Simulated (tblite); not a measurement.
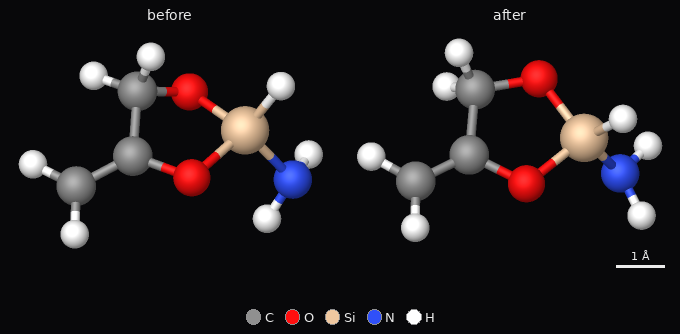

The structure of C₃H₇NO₂Si before (left) and after (right) a relaxation, at one scale.

Style: ball-and-stick. Shown at a tilt.

The calculation used GFN2-xTB geometry optimisation, gas phase in tblite 0.8.0. 

Describe what moved and what it gained.

Answer. The largest moves after the best rigid fit, 0.75 Å, are those of H atoms. By element the largest moves are H 0.75 Å, O 0.56 Å, N 0.46 Å, C 0.27 Å, Si 0.17 Å. Some distances before and after: O–Si 1.752 → 1.649 Å, O–Si 1.732 → 1.636 Å, N–Si 1.794 → 1.718 Å, H–N 1.050 → 1.007 Å. Among the angles between lasting bonds that change: C–O–Si 99.7° → 111.5°, C–O–Si 102.9° → 111.6°, O–Si–H 114.5° → 107.9°. Among other motions, torsion angles change about C–C by about 50°, C–O by about 45°, O–Si by about 25°. The energy falls by 0.897 eV in 114 geometry steps.

Time and hardware: the GFN2-xTB geometry optimisation behind this (14 atoms in its input) needed 0.52 s of wall time on one thread of Arm Neoverse V2, with a peak memory of 0.24 GiB. The host was shared with other jobs.
